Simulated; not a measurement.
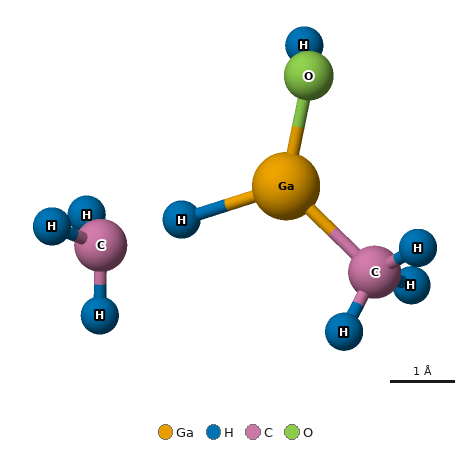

*The input geometry (ball-and-stick view, seen at a tilt). Sticks mark near contacts.*

# Geometry relaxation of C₂H₈GaO

C₂H₈GaO, multiplicity 2, computed with UKS PBE/def2-SVP.

The input holds or restrains some coordinates. It belongs to a series of runs on one base structure; here: pulled along the bonds that form and break, towards end A.

### The input
```yaml
crystal:
  periodic: [false, false, false]
  atoms:
    - { symbol: Ga, position_ang: [0.0, 0.0, 0.0] }
    - { symbol: H, position_ang: [0.0, 0.0, 1.82] }
    - { symbol: C, position_ang: [1.7147, 0.0, -0.99] }
    - { symbol: H, position_ang: [2.0443, -1.0462, -1.1602] }
    - { symbol: H, position_ang: [1.5782, 0.508, -1.9674] }
    - { symbol: H, position_ang: [2.4842, 0.5381, -0.3982] }
    - { symbol: O, position_ang: [-1.5501, 0.0, -0.895] }
    - { symbol: H, position_ang: [-2.0598, -0.8467, -0.6865] }
    - { symbol: C, position_ang: [0.0, 0.0, 3.23] }
    - { symbol: H, position_ang: [-0.5653, -0.8805, 3.6005] }
    - { symbol: H, position_ang: [1.0452, -0.0494, 3.6005] }
    - { symbol: H, position_ang: [-0.4798, 0.9298, 3.6005] }
magnetization:
  spin_polarized: true
  initial_magnetization: 1
basis:
  gaussian: { orbitals: def2-SVP }
hamiltonian:
  xc: pbe
relax:
  f_tol: 0.15
  max_steps: 25
  restrain:
    - { distance: [1, 8], at: 2.31, k: 30.0 }
    - { distance: [0, 1], at: 1.57, k: 30.0 }
```

Command:
```bash
dft run input.yaml --threads 4 --pin off --max-ram 5120MiB --backend cpu --events-out ev --progress --plain --runs-dir out
```

### Output
```
The last accepted step is kept in [file] (removed where the run ends without a failure and the disk answers)
Engine: dft, aarch64-unknown-linux-gnu
Functional definition: PBE
  parameter kappa = 0.804
  parameter beta = 0.06672455060314922
  exchange = pbe_x(kappa = kappa, mu = beta*pi^2/3)
  correlation = pbe_c(beta = beta)
1278 factors; their error is unknown
mean field evaluation 1: about -56585.7163 eV, gradient 6.7e1 eV
mean field evaluation 2: about -56499.7784 eV, gradient 1.4e2 eV
mean field evaluation 4: about -56604.5430 eV, gradient 9.7e0 eV
mean field evaluation 8: about -56605.0217 eV, gradient 2.7e-1 eV
mean field evaluation 16: about -56604.9738 eV, gradient 8.7e-4 eV
mean field -56604.97378553 eV, -2080.1944183890 hartree, gradient 5.4e-5 eV, S^2 0.752788; 1 other end points of the search recorded, 0 dependent functions left out
the calculation of the forces begins
reference -56604.97382879 eV, -2080.1944199787 hartree; 30, 29 occupied and 84, 85 virtual orbitals, 1278 factors
relax step   1: F+E_penalty+E_count = -56604.97378553 eV  Δ(F+E_penalty+E_count) = +0.000e0 eV  max|allowed force component| = 2.751e0 eV/Å  E_restraint = 13.08750000 eV  max|allowed force component, restraints' pulls added| = 3.175e1 eV/Å  Δτ_max = 0.0000 Å  (48 SCF iters, accepted)
  distance H 1 - C 8 = 1.4100 Å
  distance Ga 0 - H 1 = 1.8200 Å
these checks for a lower state are left out or cut short: starts, cluster_reference, orbital_swaps, neighbouring_geometries, increment
1278 factors; their error is unknown
mean field evaluation 32: about -56604.5057 eV, gradient 1.8e-5 eV
mean field -56604.50565164 eV, -2080.1772147858 hartree, gradient 1.8e-5 eV, S^2 0.754205; 0 other end points of the search recorded, 0 dependent functions left out
the calculation of the forces begins
reference -56604.50569489 eV, -2080.1772163753 hartree; 30, 29 occupied and 84, 85 virtual orbitals, 1278 factors
relax step   2: F+E_penalty+E_count = -56604.50565164 eV  Δ(F+E_penalty+E_count) = +4.681e-1 eV  max|allowed force component| = 1.202e0 eV/Å  E_restraint = 4.56832702 eV  max|allowed force component, restraints' pulls added| = 1.680e1 eV/Å  Δτ_max = 0.1949 Å  (37 SCF iters, accepted)
  distance H 1 - C 8 = 1.7605 Å
  distance Ga 0 - H 1 = 1.6205 Å
these checks for a lower state are left out or cut short: starts, cluster_reference, orbital_swaps, neighbouring_geometries, increment
1278 factors; their error is unknown
mean field -56604.36807960 eV, -2080.1721591067 hartree, gradient 1.4e-5 eV, S^2 0.753586; 0 other end points of the search recorded, 0 dependent functions left out
the calculation of the forces begins
reference -56604.36812322 eV, -2080.1721607094 hartree; 30, 29 occupied and 84, 85 virtual orbitals, 1278 factors
relax step   3: F+E_penalty+E_count = -56604.36807960 eV  Δ(F+E_penalty+E_count) = +1.376e-1 eV  max|allowed force component| = 1.403e0 eV/Å  E_restraint = 0.67935639 eV  max|allowed force component, restraints' pulls added| = 6.115e0 eV/Å  Δτ_max = 0.1949 Å  (37 SCF iters, accepted)
  distance H 1 - C 8 = 2.1055 Å
  distance Ga 0 - H 1 = 1.5111 Å
these checks for a lower state are left out or cut short: starts, cluster_reference, orbital_swaps, neighbouring_geometries, increment
1278 factors; their error is unknown
mean field -56604.41127131 eV, -2080.1737463725 hartree, gradient 1.1e-5 eV, S^2 0.753652; 0 other end points of the search recorded, 0 dependent functions left out
the calculation of the forces begins
reference -56604.41131480 eV, -2080.1737479709 hartree; 30, 29 occupied and 84, 85 virtual orbitals, 1278 factors
relax step   4: F+E_penalty+E_count = -56604.41127131 eV  Δ(F+E_penalty+E_count) = -4.319e-2 eV  max|allowed force component| = 8.773e-1 eV/Å  E_restraint = 0.00476776 eV  max|allowed force component, restraints' pulls added| = 8.773e-1 eV/Å  Δτ_max = 0.1916 Å  (36 SCF iters, accepted)
  distance H 1 - C 8 = 2.2970 Å
  distance Ga 0 - H 1 = 1.5578 Å
these checks for a lower state are left out or cut short: starts, cluster_reference, orbital_swaps, neighbouring_geometries, increment
1278 factors; their error is unknown
mean field -56604.56232468 eV, -2080.1792974817 hartree, gradient 1.0e-5 eV, S^2 0.753540; 0 other end points of the search recorded, 0 dependent functions left out
the calculation of the forces begins
reference -56604.56236847 eV, -2080.1792990909 hartree; 30, 29 occupied and 84, 85 virtual orbitals, 1278 factors
relax step   5: F+E_penalty+E_count = -56604.56232468 eV  Δ(F+E_penalty+E_count) = -1.511e-1 eV  max|allowed force component| = 1.130e0 eV/Å  E_restraint = 0.00021942 eV  max|allowed force component, restraints' pulls added| = 1.130e0 eV/Å  Δτ_max = 0.1999 Å  (37 SCF iters, accepted)
  distance H 1 - C 8 = 2.3127 Å
  distance Ga 0 - H 1 = 1.5727 Å
these checks for a lower state are left out or cut short: starts, cluster_reference, orbital_swaps, neighbouring_geometries, increment
1278 factors; their error is unknown
mean field -56604.64038374 eV, -2080.1821660992 hartree, gradient 2.1e-5 eV, S^2 0.753617; 0 other end points of the search recorded, 0 dependent functions left out
the calculation of the forces begins
reference -56604.64042807 eV, -2080.1821677283 hartree; 30, 29 occupied and 84, 85 virtual orbitals, 1278 factors
relax step   6: F+E_penalty+E_count = -56604.64038374 eV  Δ(F+E_penalty+E_count) = -7.806e-2 eV  max|allowed force component| = 4.564e-1 eV/Å  E_restraint = 0.00065919 eV  max|allowed force component, restraints' pulls added| = 4.564e-1 eV/Å  Δτ_max = 0.2000 Å  (32 SCF iters, accepted)
  distance H 1 - C 8 = 2.3126 Å
  distance Ga 0 - H 1 = 1.5761 Å
these checks for a lower state are left out or cut short: starts, cluster_reference, orbital_swaps, neighbouring_geometries, increment
1278 factors; their error is unknown
mean field evaluation 64: about -56604.4209 eV, gradient 7.4e0 eV
mean field -56604.68750421 eV, -2080.1838977443 hartree, gradient 1.1e-5 eV, S^2 0.753594; 0 other end points of the search recorded, 0 dependent functions left out
the calculation of the forces begins
reference -56604.68754834 eV, -2080.1838993663 hartree; 30, 29 occupied and 84, 85 virtual orbitals, 1278 factors
relax step   7: F+E_penalty+E_count = -56604.68750421 eV  Δ(F+E_penalty+E_count) = -4.712e-2 eV  max|allowed force component| = 2.786e-1 eV/Å  E_restraint = 0.00097419 eV  max|allowed force component, restraints' pulls added| = 2.790e-1 eV/Å  Δτ_max = 0.2000 Å  (32 SCF iters, accepted)
  distance H 1 - C 8 = 2.3117 Å
  distance Ga 0 - H 1 = 1.5779 Å
these checks for a lower state are left out or cut short: starts, cluster_reference, orbital_swaps, neighbouring_geometries, increment
1278 factors; their error is unknown
mean field -56604.69850711 eV, -2080.1843020936 hartree, gradient 2.4e-5 eV, S^2 0.753562; 0 other end points of the search recorded, 0 dependent functions left out
the calculation of the forces begins
reference -56604.69855129 eV, -2080.1843037170 hartree; 30, 29 occupied and 84, 85 virtual orbitals, 1278 factors
relax step   8: F+E_penalty+E_count = -56604.69850711 eV  Δ(F+E_penalty+E_count) = -1.100e-2 eV  max|allowed force component| = 2.848e-1 eV/Å  E_restraint = 0.00104870 eV  max|allowed force component, restraints' pulls added| = 5.314e-2 eV/Å  Δτ_max = 0.0982 Å  (30 SCF iters, accepted)
  distance H 1 - C 8 = 2.3121 Å
  distance Ga 0 - H 1 = 1.5781 Å
1278 factors; their error is unknown
mean field evaluation 96: about -56604.6985 eV, gradient 1.5e-4 eV
```

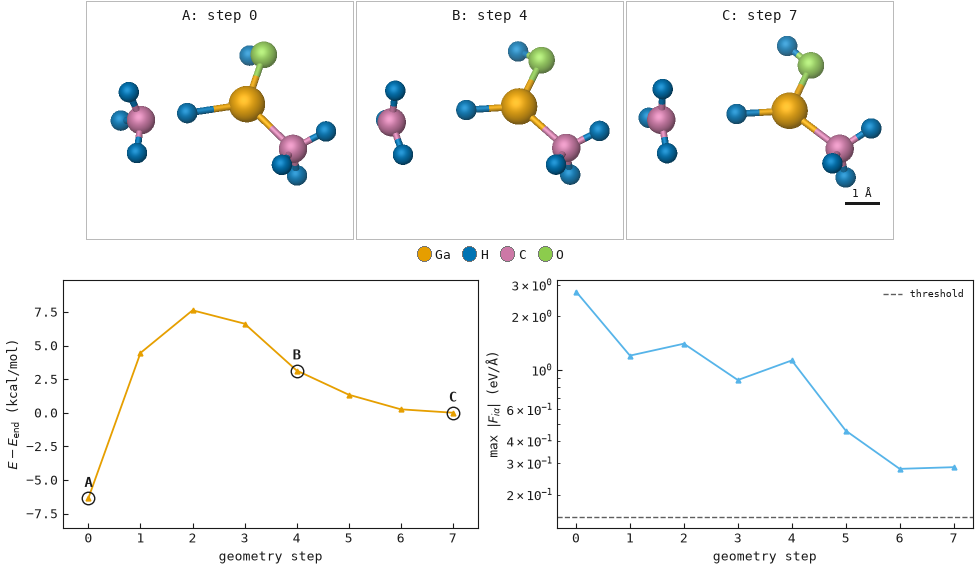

*Frames of the restrained relaxation (ball-and-stick view, seen at a tilt) above the curves, on which the letters mark them (the first geometry is step 0 here and step 1 in the log).*

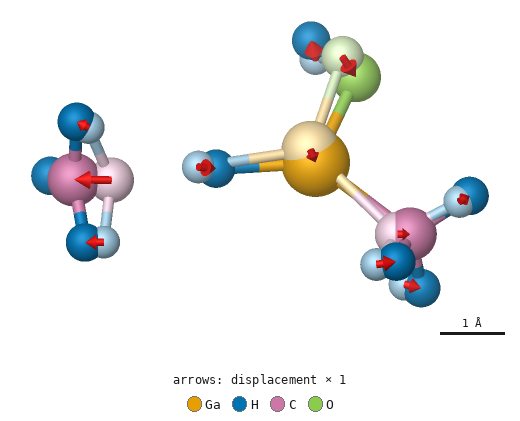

*Start (faint) and end (solid) with the displacements as red arrows, at true length (ball-and-stick view, seen at a tilt). The two geometries are laid on each other by the best rigid fit.*

The atom that moves furthest after the best rigid fit is C9 (0.59 Å). Largest moves by element: C 0.59 Å, H 0.45 Å, O 0.43 Å, Ga 0.22 Å. Among the contacts that change: Ga1–H2 1.820 → 1.578 Å, O7–H8 1.010 → 0.974 Å, Ga1–O7 1.790 → 1.817 Å, C9–H10 1.110 → 1.098 Å. Among the angles that change: H2–Ga1–C3 120.0° → 130.8°, H10–C9–H11 109.4° → 119.7°, C3–Ga1–O7 120.0° → 110.8°. After 7 geometry steps the energy has risen by 6.35 kcal/mol. Largest force component: 2.8 eV/Å at the start, 0.28 eV/Å at the end. (Atoms are counted from 1 in the order of the input.)

```
mean field -56604.69850711 eV, -2080.1843020936 hartree, gradient 2.4e-5 eV, S^2 0.753562; 1 other end points of the search recorded, 0 dependent functions left out
the calculation of the forces begins
reference -56604.69855129 eV, -2080.1843037170 hartree; 30, 29 occupied and 84, 85 virtual orbitals, 1278 factors
Total energy: -56604.69855129 eV, -2080.1843037170 hartree
Atom 0 at     0.148009    -0.151041    -0.062918 Å, force    -0.012455    -0.016928    -0.284752 eV/Å
Atom 1 at    -0.019928    -0.177315     1.505997 Å, force    -0.040477    -0.004913     0.179530 eV/Å
Atom 2 at     1.757110     0.029053    -1.181679 Å, force     0.036541     0.021388     0.000650 eV/Å
Atom 3 at     2.188747    -0.971964    -1.383201 Å, force     0.000198    -0.053136     0.011958 eV/Å
Atom 4 at     1.486968     0.482861    -2.154137 Å, force    -0.021573     0.016497    -0.024808 eV/Å
Atom 5 at     2.539783     0.640414    -0.694383 Å, force     0.028796     0.030085     0.017618 eV/Å
Atom 6 at    -1.339625    -0.308806    -1.094837 Å, force     0.027792     0.009940     0.024892 eV/Å
Atom 7 at    -2.160611    -0.416216    -0.582554 Å, force    -0.016440    -0.004202     0.030295 eV/Å
Atom 8 at    -0.097261     0.003064     3.809742 Å, force     0.016561     0.007879     0.042661 eV/Å
Atom 9 at    -0.719396    -0.893230     3.930494 Å, force    -0.011868    -0.008517    -0.002237 eV/Å
Atom 10 at     0.995096    -0.078428     3.885692 Å, force     0.001212    -0.000853     0.003922 eV/Å
Atom 11 at    -0.567293     0.994709     3.775983 Å, force    -0.008288     0.002758     0.000272 eV/Å
Dipole moment:     0.039057    -0.007508     0.236120 e Å
```

### Trajectory as extended XYZ (Å, eV, eV/Å), 8 frames, from step=1 to step=8
```
12
Properties=species:S:1:pos:R:3:forces:R:3 step=1 energy=-56604.97379
Ga    0.0000    0.0000    0.0000    0.6124  -0.1604   0.0991
H     0.0000    0.0000    1.8200   -0.0923  -0.0150   2.7510
C     1.7147    0.0000   -0.9900    0.3040   0.3532  -0.2549
H     2.0443   -1.0462   -1.1602   -0.0324   0.0140   0.0276
H     1.5782    0.5080   -1.9674    0.0478  -0.0592  -0.0168
H     2.4842    0.5381   -0.3982    0.0191  -0.1074  -0.0818
O    -1.5501    0.0000   -0.8950   -1.4110  -1.3896  -0.4111
H    -2.0598   -0.8467   -0.6865    0.5069   1.3539  -0.2306
C     0.0000    0.0000    3.2300    0.0576   0.0150  -1.0877
H    -0.5653   -0.8805    3.6005   -0.0080  -0.0047  -0.2718
H     1.0452   -0.0494    3.6005    0.0038  -0.0020  -0.2509
H    -0.4798    0.9298    3.6005   -0.0079   0.0022  -0.2722
12
Properties=species:S:1:pos:R:3:forces:R:3 step=2 energy=-56604.50565
Ga    0.0029   -0.0031    0.0046    0.5807  -0.0917  -0.2082
H    -0.0018   -0.0003    1.6251   -0.1616  -0.0346   1.2025
C     1.7181    0.0037   -0.9929   -0.1320   0.2504  -0.0981
H     2.0436   -1.0451   -1.1598   -0.0088   0.0529  -0.0018
H     1.5793    0.5080   -1.9695    0.1017  -0.0592  -0.0609
H     2.4862    0.5373   -0.3994    0.0691  -0.0620  -0.0554
O    -1.5570   -0.0104   -0.9017   -0.6031  -0.8363  -0.2609
H    -2.0607   -0.8371   -0.6867    0.1332   0.7775  -0.0809
C     0.0006    0.0001    3.3856    0.0106  -0.0002  -0.4620
H    -0.5762   -0.8975    3.6161   -0.1993  -0.3053   0.0064
H     1.0658   -0.0504    3.6166    0.3832  -0.0191   0.0181
H    -0.4892    0.9478    3.6161   -0.1738   0.3277   0.0013
12
Properties=species:S:1:pos:R:3:forces:R:3 step=3 energy=-56604.36808
Ga    0.0134   -0.0044   -0.0359    0.3451  -0.0808  -0.7904
H    -0.0081   -0.0022    1.4750   -0.1982  -0.0430   1.4025
C     1.7191    0.0080   -1.0006   -0.0384   0.1649  -0.0652
H     2.0435   -1.0428   -1.1610    0.0073   0.0719  -0.0404
H     1.5840    0.5068   -1.9737    0.1757   0.0080  -0.2478
H     2.4880    0.5366   -0.4006    0.0110  -0.0640  -0.0892
O    -1.5654   -0.0208   -0.9142   -0.1168  -0.3056  -0.3908
H    -2.0648   -0.8284   -0.6848   -0.1912   0.2495   0.0742
C     0.0010    0.0001    3.5805   -0.0114   0.0032  -0.0198
H    -0.5881   -0.9157    3.6230   -0.1506  -0.2348   0.0588
H     1.0882   -0.0515    3.6237    0.2952  -0.0146   0.0585
H    -0.4994    0.9674    3.6227   -0.1277   0.2454   0.0495
12
Properties=species:S:1:pos:R:3:forces:R:3 step=4 energy=-56604.41127
Ga    0.0215   -0.0172   -0.0807    0.0688  -0.0195  -0.0329
H    -0.0456   -0.0124    1.4756   -0.1535  -0.0705   0.4541
C     1.7279    0.0197   -1.0275   -0.2287   0.3304  -0.6617
H     2.0493   -1.0289   -1.1741    0.0551  -0.0993  -0.0875
H     1.6223    0.5151   -2.0260    0.1709  -0.2209   0.3021
H     2.4876    0.5329   -0.4202    0.2132   0.1302   0.0684
O    -1.5452   -0.0603   -0.9904   -0.1528  -0.5582  -0.1761
H    -2.1087   -0.7961   -0.6612    0.0277   0.5077  -0.0241
C     0.0008    0.0004    3.7721    0.0144  -0.0172  -0.5806
H    -0.6037   -0.9402    3.6298    0.4713   0.7256   0.2525
H     1.1183   -0.0524    3.6296   -0.8773   0.0403   0.2431
H    -0.5130    0.9924    3.6271    0.3907  -0.7488   0.2427
12
Properties=species:S:1:pos:R:3:forces:R:3 step=5 energy=-56604.56232
Ga    0.0597   -0.0530   -0.0571    0.0142   0.0168  -0.2392
H    -0.1051   -0.0868    1.5066   -0.0896  -0.0550   0.1741
C     1.7192    0.0338   -1.0843    0.1565   0.1381  -0.0432
H     2.0517   -1.0112   -1.2521    0.0462  -0.0270  -0.0236
H     1.5836    0.5162   -2.0725   -0.0307  -0.0164   0.0364
H     2.5080    0.5579   -0.5138    0.1198   0.0169  -0.0452
O    -1.4142   -0.1449   -1.1155   -1.1020  -1.1301   0.7698
H    -2.1197   -0.6911   -0.6375    0.8933   1.0589  -0.7488
C    -0.0183    0.0090    3.8157    0.0027  -0.0108  -0.2320
H    -0.6225   -0.9076    3.7270    0.0528   0.0801   0.1312
H     1.0780   -0.0582    3.7302   -0.1041   0.0077   0.1077
H    -0.5089    0.9890    3.7075    0.0409  -0.0792   0.1129
12
Properties=species:S:1:pos:R:3:forces:R:3 step=6 energy=-56604.64038
Ga    0.1024   -0.0876   -0.0574   -0.0365  -0.0705  -0.0163
H    -0.1150   -0.1571    1.5021   -0.0759  -0.0016   0.2015
C     1.7649    0.0583   -1.0944   -0.1962  -0.0465  -0.3121
H     2.0563   -0.9859   -1.3375    0.0052   0.0043  -0.0883
H     1.4642    0.5569   -2.0399    0.2437  -0.0371  -0.0451
H     2.6498    0.5542   -0.6547   -0.1606   0.1060   0.1461
O    -1.3594   -0.2553   -1.1338   -0.2260  -0.2679   0.1975
H    -2.1609   -0.6067   -0.6806    0.4564   0.3168  -0.1536
C    -0.0478    0.0187    3.8071    0.0045   0.0008  -0.0281
H    -0.6783   -0.8795    3.8551    0.0142   0.0234   0.0417
H     1.0470   -0.0768    3.8265   -0.0431   0.0045   0.0251
H    -0.5117    1.0138    3.7618    0.0143  -0.0323   0.0315
12
Properties=species:S:1:pos:R:3:forces:R:3 step=7 energy=-56604.68750
Ga    0.1308   -0.2215   -0.0728   -0.1078   0.2786  -0.2466
H    -0.1067   -0.2192    1.4871    0.0235  -0.1108   0.2003
C     1.7644    0.0306   -1.1441   -0.0299  -0.1524   0.0423
H     2.1929   -0.9686   -1.3738    0.0498   0.0783  -0.0222
H     1.4929    0.5214   -2.0976    0.0128   0.0037  -0.0483
H     2.5314    0.6312   -0.6169   -0.0152  -0.0338  -0.0005
O    -1.3631   -0.2749   -1.1127    0.0084  -0.1059   0.0805
H    -2.1718   -0.4297   -0.5880    0.0682   0.0367  -0.0567
C    -0.0645    0.0181    3.7862   -0.0192  -0.0054   0.0252
H    -0.6841   -0.8784    3.9218    0.0070   0.0023   0.0092
H     1.0298   -0.0619    3.8316   -0.0059   0.0048   0.0062
H    -0.5403    1.0062    3.7334    0.0082   0.0039   0.0106
12
Properties=species:S:1:pos:R:3:forces:R:3 step=8 energy=-56604.69851
Ga    0.1480   -0.1510   -0.0629   -0.0125  -0.0169  -0.2848
H    -0.0199   -0.1773    1.5060   -0.0405  -0.0049   0.1795
C     1.7571    0.0291   -1.1817    0.0365   0.0214   0.0006
H     2.1887   -0.9720   -1.3832    0.0002  -0.0531   0.0120
H     1.4870    0.4829   -2.1541   -0.0216   0.0165  -0.0248
H     2.5398    0.6404   -0.6944    0.0288   0.0301   0.0176
O    -1.3396   -0.3088   -1.0948    0.0278   0.0099   0.0249
H    -2.1606   -0.4162   -0.5826   -0.0164  -0.0042   0.0303
C    -0.0973    0.0031    3.8097    0.0166   0.0079   0.0427
H    -0.7194   -0.8932    3.9305   -0.0119  -0.0085  -0.0022
H     0.9951   -0.0784    3.8857    0.0012  -0.0009   0.0039
H    -0.5673    0.9947    3.7760   -0.0083   0.0028   0.0003
```

### Results in brief

```csv
quantity,value
outcome,converged under the restraints of the input
total energy,−56604.6986 eV
mean-field energy,−56604.6986 eV
⟨S²⟩,0.754
"largest force (length of the vector) at the end, held atoms and coordinates included",0.286 eV/Å
hardware,"4 threads of Arm Neoverse V2, 24 GiB of memory available, shared host"
wall time,16 s (CPU time 58 s)
peak memory,0.19 GiB
```
